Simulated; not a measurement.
# Calculations on C2H4Si2

### Relaxation

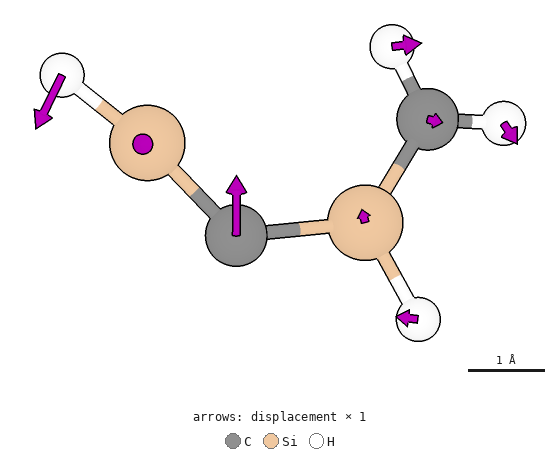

A relaxation of C2H4Si2. The starting structure is drawn; purple arrows show the displacements, at their true length. The two geometries are superimposed by the best rigid fit.

Style: ball-and-stick. Shown at a tilt.

The run was meant to prepare an end point of a later path (hydrogen shift) calculation, from a guessed geometry; whether the relaxed structure still is that end point isn't judged here.

Level of theory: UKS PBE-D4/def2-SVP. Set-up: collinear spin; force threshold 0.02 eV/Å; at most 50 steps.

What did the optimiser do to the structure, and how much energy did it gain?

Answer. The energy falls by 15.5 kcal/mol in 16 accepted moves (19 points after the start). The largest force component goes from 1.8 to 0.0083 eV/Å. The line search rejected the trial steps at points 11, 12, 15 of the run, counted from 0. The largest move after the best rigid fit is that of a C atom, 0.85 Å. Largest moves by element: C 0.85 Å, H 0.82 Å, Si 0.65 Å. Near-neighbour distances that change, for instance: C–Si 1.854 → 1.784 Å, H–Si 1.455 → 1.512 Å, H–Si 1.464 → 1.498 Å, C–H 1.076 → 1.102 Å. Bond angles that change, for instance: C–Si–H 171.6° → 119.9°, Si–C–Si 126.9° → 158.3°, C–Si–H 109.5° → 119.4°. Among other motions, torsion angles change about C–Si by about 105°. The run took 50 s on 2 threads of Intel(R) Xeon(R) Platinum 8488C (Sapphire Rapids), on a shared host, peak memory 0.2 GiB.

### Relaxation

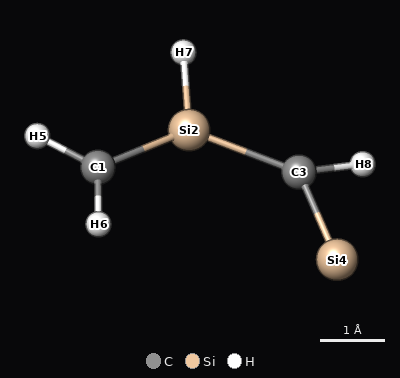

Starting structure of C₂H₄Si₂. Style: ball-and-stick. Shown at a tilt.

The run was meant to prepare an end point of a later path (hydrogen shift) calculation, from a guessed geometry; whether the relaxed structure still is that end point isn't judged here.

These are results of an electronic-structure code, UKS PBE-D4/def2-SVP, not measurements.

Input
```yaml
crystal:
  periodic: [false, false, false]
  atoms:
    - { symbol: C, position_ang: [-0.65627, 1.36807, -0.77087] }
    - { symbol: Si, position_ang: [0.81749, 0.56095, -0.25799] }
    - { symbol: C, position_ang: [1.09193, -1.05672, 0.60531] }
    - { symbol: Si, position_ang: [-0.10494, -2.1422, 1.14744] }
    - { symbol: H, position_ang: [-0.66049, 2.31725, -1.27801] }
    - { symbol: H, position_ang: [-1.63115, 0.93847, -0.6111] }
    - { symbol: H, position_ang: [2.10874, 1.20201, -0.51546] }
    - { symbol: H, position_ang: [1.8238, -1.76214, 0.99882] }
magnetization:
  spin_polarized: true
basis:
  gaussian: { orbitals: def2-SVP }
hamiltonian:
  xc: pbe
  dispersion: d4
relax:
  f_tol: 0.02
  max_steps: 50
output:
  orbitals: {}
```

Command:
```bash
dft run input.yaml --threads 2 --pin off --max-ram 3072MiB --backend cpu --events-out ev --progress --plain --runs-dir out
```

**Predict the outcome.**

Si4 moves most after the best rigid fit: 1.75 Å. By element the largest moves are Si 1.75 Å, H 1.15 Å, C 0.63 Å. Some distances before and after: C1–Si4 4.038 → 2.019 Å, Si4–H8 1.971 → 2.706 Å, Si2–Si4 3.183 → 2.508 Å, C3–Si4 1.704 → 1.830 Å. New bonds form, among them: C1–Si4 (4.04 → 2.02 Å). Among the angles between lasting bonds that change: Si4–C3–H8 86.8° → 133.3°, Si2–C3–Si4 126.9° → 88.1°, C1–Si2–C3 131.4° → 95.3°. After 24 accepted moves (27 points after the start) the energy has fallen by 1.795 eV. Largest force component: 2 eV/Å at the start, 0.014 eV/Å at the end. The line search rejected the trial steps at points 3, 9, 23 of the run, counted from 0. The forces were under the threshold at step 8 (counted from 0), but the run went on from there.

Final geometry:

```xyz
8

C    -0.6295    0.8393   -0.4360
Si    1.1702    0.3984   -0.5173
C     1.0082   -1.1166    0.3978
Si   -0.5334   -0.4442    1.1196
H    -0.9633    1.8800   -0.2581
H    -1.2389    0.3698   -1.2322
H     2.2868    1.4264   -0.4500
H     1.6890   -1.9275    0.6944
```

After the run, drawn alike:

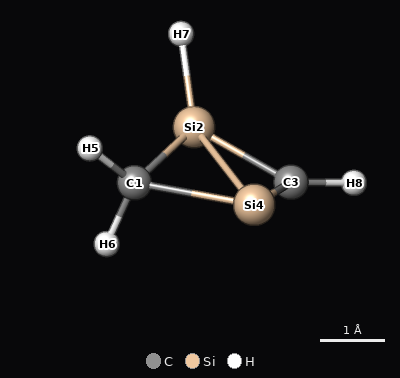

### Path

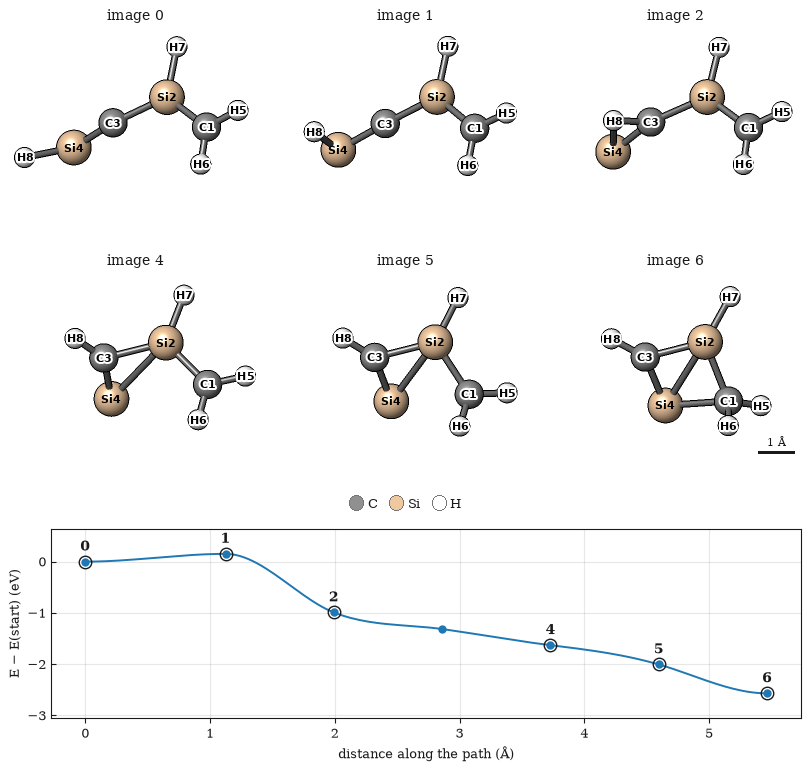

NEB run on C2H4Si2. Images are numbered from 0 (start) to 6 (end). The picture is a ball-and-stick view, seen at a tilt.

Theory: UKS PBE-D4/def2-SVP. Settings: 5 movable images; climbing image; force threshold 0.05 eV/Å; iteration limit 60; starting path through a guess of the saddle point.

Q: Describe the mechanism and the energy profile.

A: The energy climbs by 0.15 eV to image 1 and then falls by 2.72 eV, so the end point sits at −2.57 eV. Breaking: Si4–H8 (1.51 → 1.55 at the top → 2.71 Å). Forming: C1–Si4 (4.62 → 4.65 at the top → 2.02 Å), C3–H8 (2.76 → 2.10 at the top → 1.10 Å). The band converged in 17 iterations, with a climbing image at the top. At the top, the vibrational analysis gives one imaginary mode (512i cm⁻¹), as a transition state must have.

Cost: 2.1 min on 2 threads of Intel(R) Xeon(R) Platinum 8488C (Sapphire Rapids), with other jobs on the host, peak memory 0.21 GiB.
